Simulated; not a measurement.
# Calculations on C₃H₅

Part 1: Relaxation

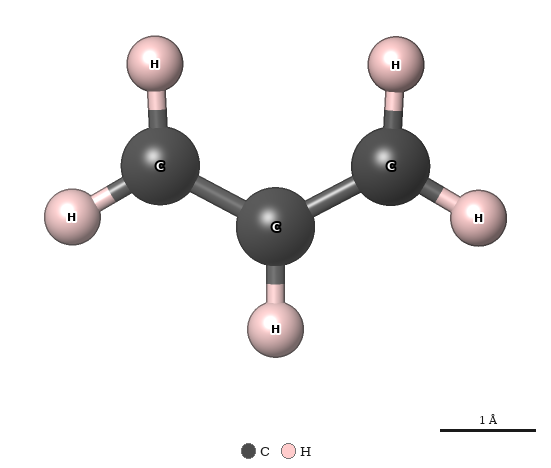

Starting structure of C3H5 (multiplicity 2). A ball-and-stick model, seen face on.

The run was meant to prepare an end point of a later path (torsion) calculation, from a guessed geometry; whether the relaxed structure still is that end point isn't judged here.

The calculation used UKS PBE0-D4/cc-pVDZ.

The input:
```yaml
crystal:
  periodic: [false, false, false]
  atoms:
    - { symbol: C, position_ang: [-0.45493, 0.95273, -0.61935] }
    - { symbol: C, position_ang: [0.34521, 0.23446, 0.23326] }
    - { symbol: C, position_ang: [0.21915, -1.11307, 0.45938] }
    - { symbol: H, position_ang: [-1.24522, 0.474, -1.17009] }
    - { symbol: H, position_ang: [-0.31895, 2.00844, -0.76514] }
    - { symbol: H, position_ang: [1.12759, 0.76557, 0.76199] }
    - { symbol: H, position_ang: [-0.54175, -1.68771, -0.03847] }
    - { symbol: H, position_ang: [0.86891, -1.63443, 1.13841] }
magnetization:
  spin_polarized: true
  initial_magnetization: 1
basis:
  gaussian: { orbitals: cc-pVDZ }
hamiltonian:
  xc: pbe0
  dispersion: d4
relax:
  f_tol: 0.015
  max_steps: 40
```

Launched with:
```bash
dft run input.yaml --threads 1 --pin off --max-ram 2048MiB --backend cpu --events-out ev --progress --plain --runs-dir out
```

Question: Predict the outcome.

Answer: The largest moves after the best rigid fit, 0.028 Å, are those of H5 and H8. Largest moves by element: H 0.028 Å, C 0.014 Å. Some distances before and after: C1–H4 1.076 → 1.093 Å, C1–H5 1.074 → 1.091 Å, C2–H6 1.083 → 1.096 Å, C1–C2 1.372 → 1.385 Å. Over 2 geometry steps the energy falls by 0.78 kcal/mol. Largest force component: 0.62 eV/Å at the start, 0.014 eV/Å at the end.

Final geometry:

```xyz
8

C    -0.4601    0.9644   -0.6256
C     0.3445    0.2342    0.2332
C     0.2229   -1.1259    0.4645
H    -1.2634    0.4805   -1.1876
H    -0.3153    2.0360   -0.7694
H     1.1362    0.7716    0.7678
H    -0.5503   -1.7126   -0.0388
H     0.8856   -1.6481    1.1559
```

Part 2: Relaxation

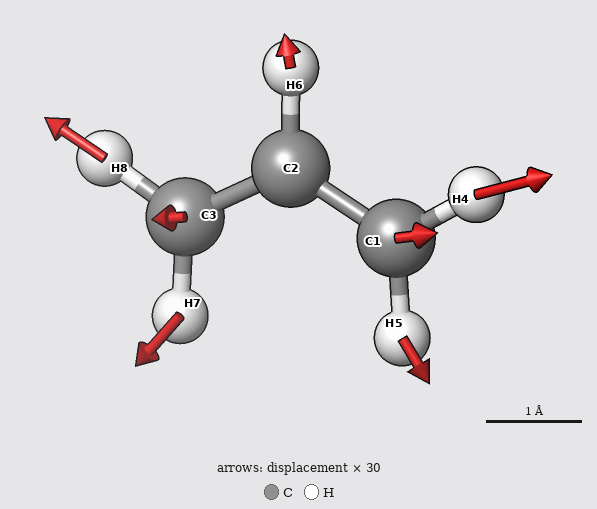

This is a relaxation of C$_{3}$H$_{5}$ (multiplicity 2). The starting structure is drawn; red arrows show the displacements, magnified 30 times. The two geometries are superimposed by the best rigid fit.

A ball-and-stick model, seen at a tilt.

The run was meant to prepare an end point of a later path (torsion) calculation, from a guessed geometry; whether the relaxed structure still is that end point isn't judged here.

Level of theory: UKS PBE0-D4/cc-pVDZ. Set-up: collinear spin; force threshold 0.015 eV/Å; at most 40 steps.

Q: Atoms of which element are displaced furthest, and by how much?

A: Hydrogen: up to 0.032 Å, against 0.016 Å for carbon.

Q: What did the optimiser do to the structure, and how much energy did it gain?

A: After 3 geometry steps the energy has fallen by 3.35 kJ/mol. The largest force component goes from 0.69 to 0.0018 eV/Å. H4 moves most after the best rigid fit: 0.032 Å. Largest moves by element: H 0.032 Å, C 0.016 Å. Some distances before and after: C1–H5 1.074 → 1.093 Å, C1–H4 1.076 → 1.091 Å, C2–H6 1.083 → 1.096 Å, C1–C2 1.372 → 1.385 Å. The run took 6.8 s on 1 thread of AMD EPYC 9R45 96-Core Processor (Zen 5), with other jobs on the host, peak memory 0.16 GiB.

Part 3: Path

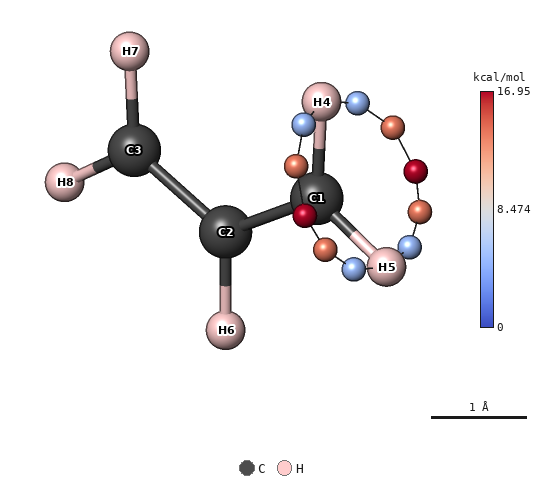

NEB run on C3H5 (multiplicity 2). Images are numbered from 0 (start) to 6 (end). The start is drawn whole; smaller spheres mark the moving atoms (H) in the later images, joined by lines and coloured by the energy of the image relative to the start. The picture is a ball-and-stick view, seen from a free direction.

Method: UKS PBE0-D4/cc-pVDZ. Run with 5 movable images; climbing image; force threshold 0.03 eV/Å; iteration limit 60; starting path through a guess of the saddle point.

### What moves, how far, and at what cost in energy?

The motion is a rotation about the C1–C2 bond by about 180°. No bond forms or breaks between the ends. The barrier is about 16.9 kcal/mol in both directions, with image 3 at the top; the ends have the same energy. The band converged in 8 iterations, with a climbing image at the top. At the top, the vibrational analysis gives one imaginary mode (403i cm⁻¹), as a transition state must have.
